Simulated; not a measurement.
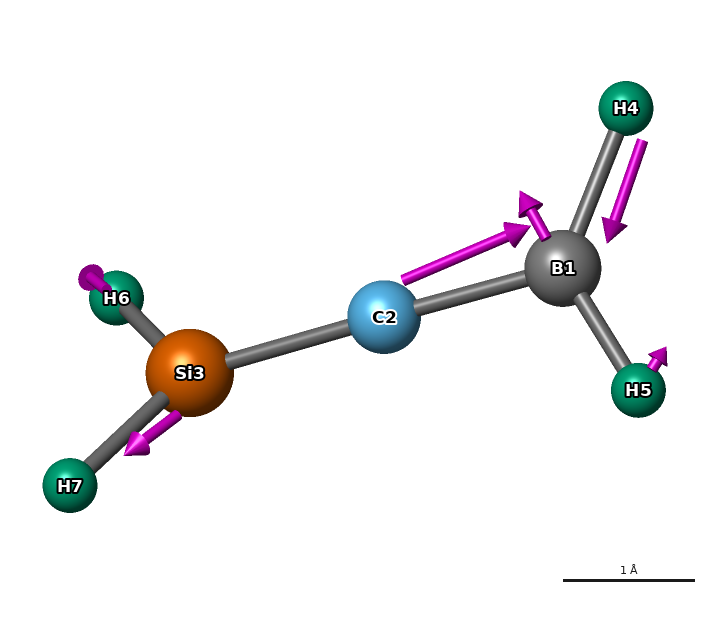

Arrows show the forces on the atoms, 0.4 Å of arrow for 1 eV/Å; forces under a tenth of the largest aren't drawn. The species is neutral and a spin doublet. Level of theory: r2SCAN-D4/def2-TZVPP.

Q: On which atom is the force largest, and how large is it?

A: On C2: 2.74 eV/Å.

Q: Along which bond is the force strongest?

A: C2–Si3, now 1.653 Å: the forces push its atoms apart, so a first step downhill lengthens it.

List the force components in the frame of the picture (x right, y up, z towards the viewer), in eV/Å.

| atom | Fx | Fy | Fz |
| --- | --- | --- | --- |
| B1 | −0.52 | 0.93 | −0.24 |
| C2 | 2.44 | 1.04 | 0.67 |
| Si3 | −1.04 | −0.78 | 0.70 |
| H4 | −0.69 | −1.98 | 0.10 |
| H5 | 0.28 | 0.44 | −0.04 |
| H6 | −0.48 | 0.39 | −1.02 |
| H7 | −0.01 | −0.04 | −0.16 |

Run time: the r2SCAN-D4/def2-TZVPP run behind this (7 atoms in its input) took 8 s on 2 threads of Arm Neoverse V2. The host was shared with other jobs. The program was a development build.
